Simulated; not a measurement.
# TiHg2: structure types compared, part 4 of 4

2 trial structures of TiHg2 are relaxed, then compared.

DFT PBE, scalar-relativistic, plane waves, PAW.

## 9. Ranking

What follows sums up all 4 parts.

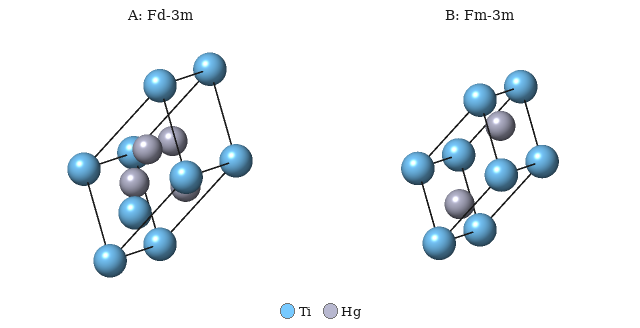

The relaxed structures, one cell each, at one scale.

Formation energies count from the elements, computed with the same settings in runs not shown here.

| candidate | start | space group at the end | atoms | volume (Å³/atom) | energy above the lowest (meV/atom) | gap on the mesh (eV) | formation energy (eV/atom) |
| --- | --- | --- | --- | --- | --- | --- | --- |
| B | fluorite type (Fm-3m, No. 225) | Fm-3m | 3 | 23.13 | 0.0 | 0.00 | +0.272 |
| A | cubic Laves (C15) type (Fd-3m, No. 227) | Fd-3m | 6 | 21.15 | 117.3 | 0.00 | +0.390 |

What this shows: The lowest is B, in Fm-3m; A follows 117 meV/atom higher. The ranking holds among these candidates alone. The lowest formation energy here, +0.27 eV/atom, is positive, so the elements lie lower than the structures tried; another structure of the compound can lie lower. Spin-orbit coupling is left out for Hg.

Timing: 6 timed runs behind this (inputs of 3 to 6 atoms) took 2.1 to 65 s of wall time each (median 15 s), on one thread of Intel Xeon Platinum 8488C (Sapphire Rapids). The hosts were shared, and the program was a development build.
